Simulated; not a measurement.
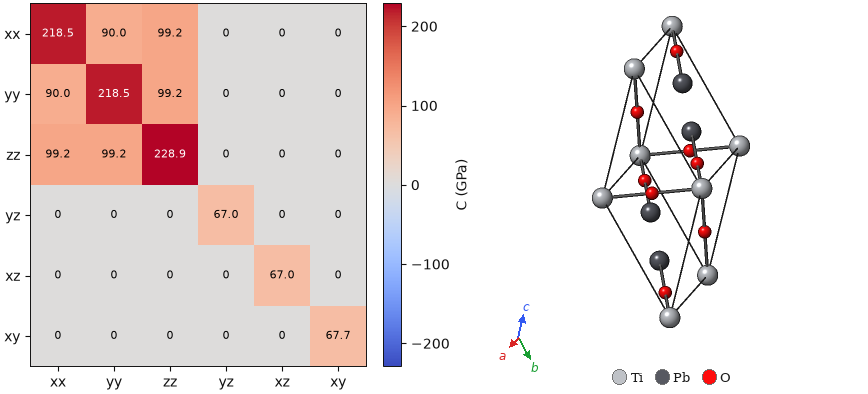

Calculation: elastic stress-strain coefficients at zero temperature from small strains of the given cell, Voigt order xx yy zz yz xz xy, Cartesian axes of the cell vectors; plane waves with PAW datasets, Γ-centred k mesh. Level: PBE, no spin polarisation.

- wave cutoff: 420 eV
- k mesh: 10×10×10
- occupations: fixed
- ions: clamped
- strain amplitude: 0.002

The given structure:
```yaml
crystal:
  lattice:
    - [-1.96766, 1.96766, 6.50204]
    - [1.96766, -1.96766, 6.50204]
    - [1.96766, 1.96766, -6.50204]
  atoms:
    - { symbol: Ti, position: [0.00000, 0.00000, 0.00000] }
    - { symbol: Pb, position: [0.35120, 0.35120, 0.00000] }
    - { symbol: Pb, position: [0.64880, 0.64880, 0.00000] }
    - { symbol: O, position: [0.50000, 0.00000, 0.50000] }
    - { symbol: O, position: [0.00000, 0.50000, 0.50000] }
    - { symbol: O, position: [0.15439, 0.15439, 0.00000] }
    - { symbol: O, position: [0.84561, 0.84561, 0.00000] }
```

Figure. Stiffness matrix in Voigt order for TiPb₂O₄, space group I4/mmm (No. 139) (cell built by us, not taken from a database). The cell is drawn beside the plot.

All six eigenvalues of the matrix are positive (the least is 67 GPa), so the crystal is mechanically stable as far as clamped-ion constants can tell (a necessary condition). Over all directions E runs from 163 to 174 GPa, a ratio of 1.07, so the solid is nearly isotropic. E is 163 GPa along x, 163 GPa along y and 165 GPa along z, and 173 GPa along the body diagonal x + y + z. The Hill averages are K = 138 GPa and G = 66 GPa with the ions clamped, Poisson's ratio 0.29; K/G = 2.11.

Input file:
```
crystal:
  lattice:
    - [-1.9676649823, 1.9676649823, 6.5020384101]
    - [1.9676649823, -1.9676649823, 6.5020384101]
    - [1.9676649823, 1.9676649823, -6.5020384101]
  atoms:
    - { symbol: Ti, position: [0.0, 0.0, 0.0] }
    - { symbol: Pb, position: [0.3511991418, 0.3511991418, 0.0] }
    - { symbol: Pb, position: [0.6488008582, 0.6488008582, 0.0] }
    - { symbol: O, position: [0.5, 0.0, 0.5] }
    - { symbol: O, position: [0.0, 0.5, 0.5] }
    - { symbol: O, position: [0.1543911548, 0.1543911548, 0.0] }
    - { symbol: O, position: [0.8456088452, 0.8456088452, 0.0] }
basis:
  ecutwfc: 420
kpoints:
  mp_grid: { grid: [10, 10, 10] }
hamiltonian:
  xc: pbe
scf:
  occupations: { method: fixed }
output:
  forces: true
  stress: true
  eigenvalues: true
elastic:
  mode: clamped_ion
  stencil: two_point
```

Command:
```bash
dft run input.yaml --threads 2 --pin off --max-ram 7168MiB --backend cpu --events-out ev --progress --plain --runs-dir out
```

Timing: the PBE elastic-constant run behind this (7 atoms in its input) took 4.1 min on 2 threads of Arm Neoverse V2, with a peak memory of 1.1 GiB. The host was shared, and the program was a development build.
